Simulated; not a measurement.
# Layer-resolved density of states of Si/Ta(100)

The density of states of Si/Ta(100), projected onto the atoms of each layer (PBE, 5 × 5 k-points in the plane). Symbols along the top name the layers, the dashed line is the Fermi level. The brightest or darkest 1 % of values share one colour.

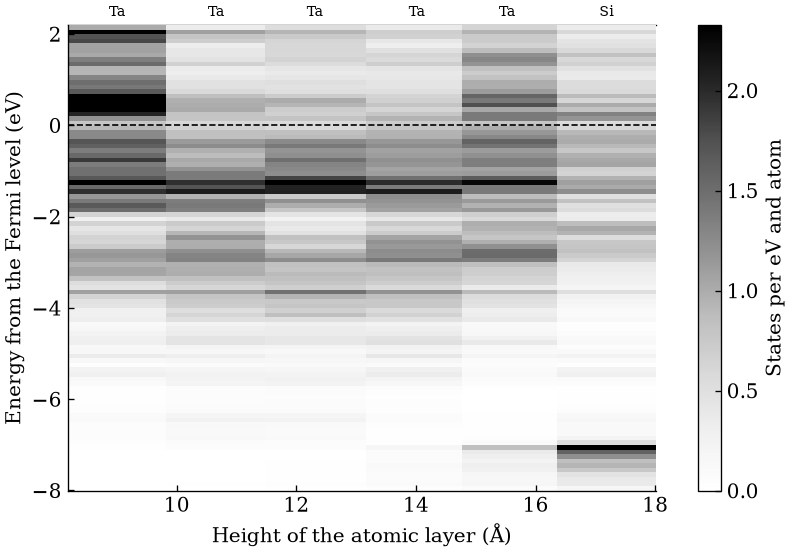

Within 1 eV of the Fermi level the Ta layer at 9.0 Å has the most states, 1.77 per eV and atom, and several layers, among them the Si one at 17.2 Å, the fewest, 0.85. There is one Si atom to 21.9 Å² of surface. Si sits on the upper face alone, at bridge sites; whether it would rather sit elsewhere isn't told here. The lower face is bare. Only some of the empty bands were computed, so the map stops below the last of them and may lack states near its top. Spin–orbit coupling is left out.

Run time: 8.9 min on 4 threads of Arm Neoverse V1, shared host (relaxation of atoms and DOS, PBE, Ta10Si, 22 atoms, k-mesh 5×5×1, cutoff 420 eV).
